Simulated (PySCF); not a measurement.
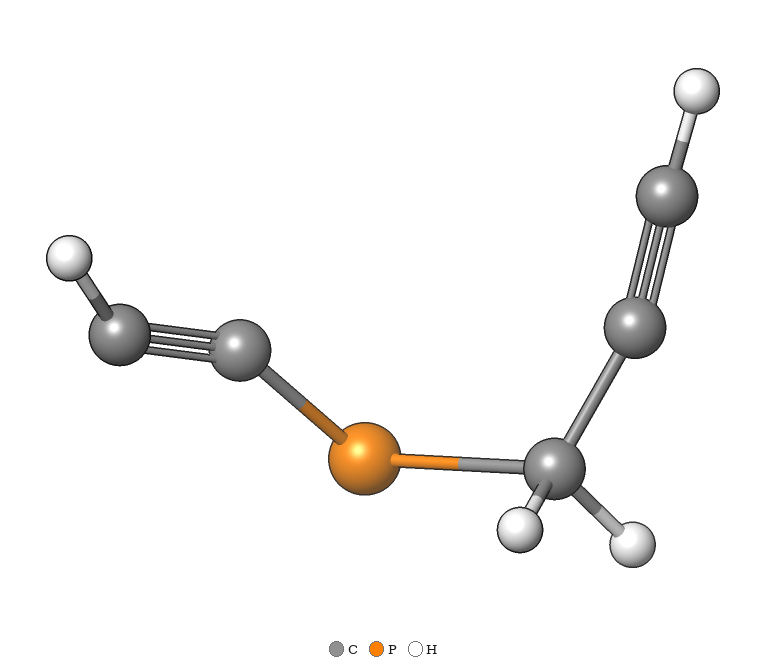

The species has charge −1 and is a spin singlet. Geometry: a distorted geometry made from a computed GFN2-xTB structure, not a minimum. Properties computed with ωB97X-D/def2-SVPD, gas phase (PySCF 2.14.0).

### Estimate the HOMO energy (Kohn–Sham orbital).

−1.56 eV.

### Give the mean static polarisability at this level.

110.8 bohr³.

Cost: the TDDFT wB97X-D/def2-SVPD run behind this (10 atoms in its input) needed 16 s on one thread of Arm Neoverse V1, with a peak memory of 0.73 GiB. The host was shared with other jobs, which can slow a run.
